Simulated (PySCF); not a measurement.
## Electronic structure of C3H11NSi2 (SMILES C=CCN([SiH3])[SiH3]) in real space

Input file:

```
{"job": {"kind": "nmr", "xc": "PBE0", "basis": "pcSseg-1"}, "charge": 0, "multiplicity": 1}
C      2.419398    -0.954440    -0.223645
C      1.600461     0.076341    -0.137149
C      0.371458     0.255016    -0.971752
N     -0.835079     0.247754    -0.158638
Si    -1.392061    -1.319491     0.343296
Si    -1.295992     1.742991     0.591865
H      3.282572    -1.056648     0.412542
H      2.263393    -1.739571    -0.945764
H      1.761404     0.853141     0.599106
H      0.433308     1.211160    -1.503099
H      0.309495    -0.546251    -1.713878
H     -2.721199    -1.121964     0.908697
H     -0.500190    -1.938751     1.331686
H     -1.424632    -2.149744    -0.864111
H     -1.067258     2.786559    -0.411790
H     -0.506332     2.053233     1.792941
H     -2.705745     1.612697     0.939784
```

Launched as:

```sh
OMP_NUM_THREADS=1 python probes_run.py task.json out
```

Geometry: GFN2-xTB.

These are results of PBE0/pcSseg-1, SCF density, gas phase, non-relativistic in PySCF, not measurements.

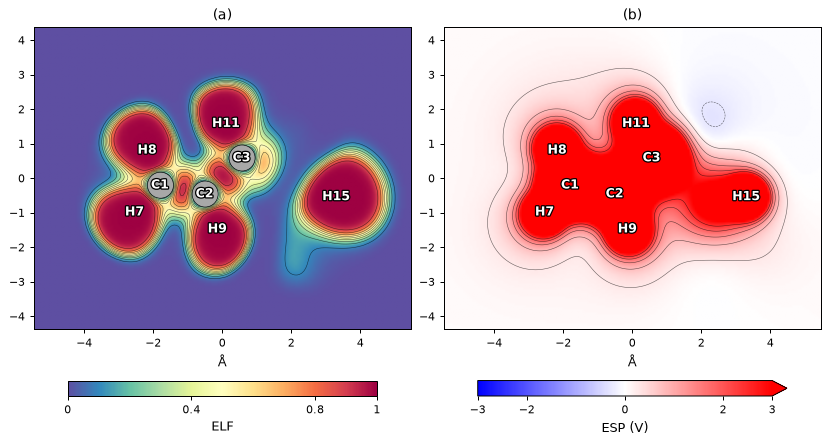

Figure 1. (a) ELF; (b) electrostatic potential on the plane of atoms C1, C2 and H9. Grey discs cover the atomic cores in the ELF map.

**What do the fields say about this system?**

Atoms in the plane: C and H. C–C (1.32 Å): the ELF peaks at about 0.90 between the atoms; a short, multiple covalent bond. C–H (1.08 Å): the ELF climbs to about 1 towards the hydrogen, as it does in any bond to H: a covalent bond by its length. C–C (1.50 Å): the ELF peaks at about 0.95 between the atoms; localised, covalent bonding. In this plane, outside the dense part of the molecule, the potential is most negative (−0.3 V) near C3.

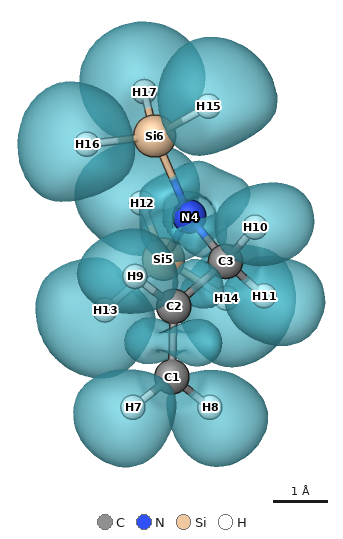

Figure 2. Isosurface of the ELF at 0.75 (cyan), seen at an oblique angle. Core shells and regions of very low density are left out.

**Describe the localisation domains.**

At this value the surface marks out two regions between bonded C–C atoms (shared pairs), eleven regions around hydrogen nuclei and one region on N in which the atom's valence shell and bonds are merged.


 C–N (1.45 Å): the ELF peaks at about 0.90 between the atoms: a covalent bond.

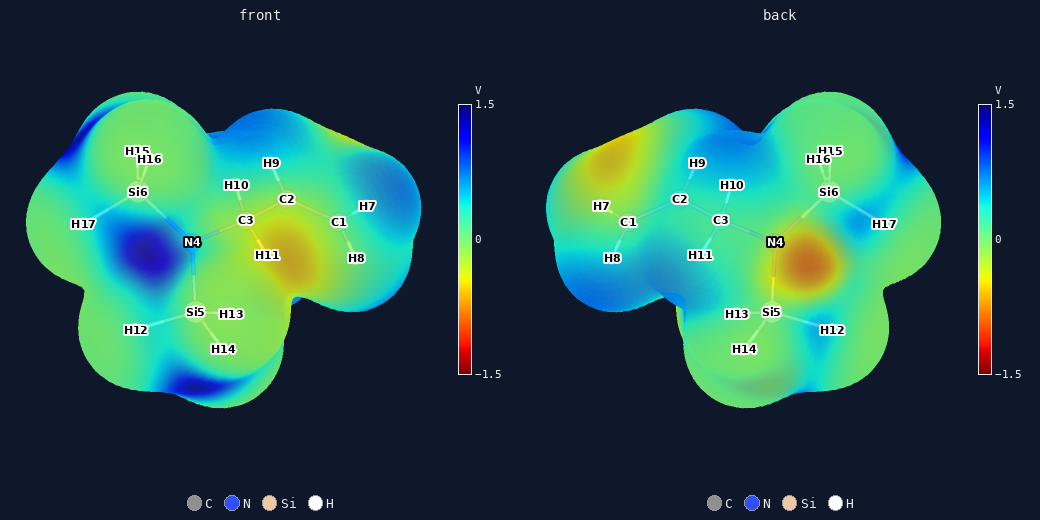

Figure 3. The electrostatic potential painted on the density surface at 0.002 e/bohr³, seen from the front and from behind; red is negative and blue positive.

**Where is the surface potential most negative and most positive?**

The most negative region (about −0.7 V) lies over N4, the most positive (about +1.3 V) over Si5 and Si6.

**What dipole moment does the calculation give?**

Its dipole moment is 0.52 D.

Cost: the PBE0/pcSseg-1 NMR shielding run behind this (17 atoms in its input) needed 37 s on one thread of Intel Xeon Platinum 8375C, with a peak memory of 0.79 GiB. The host was shared with other jobs, which can slow a run.
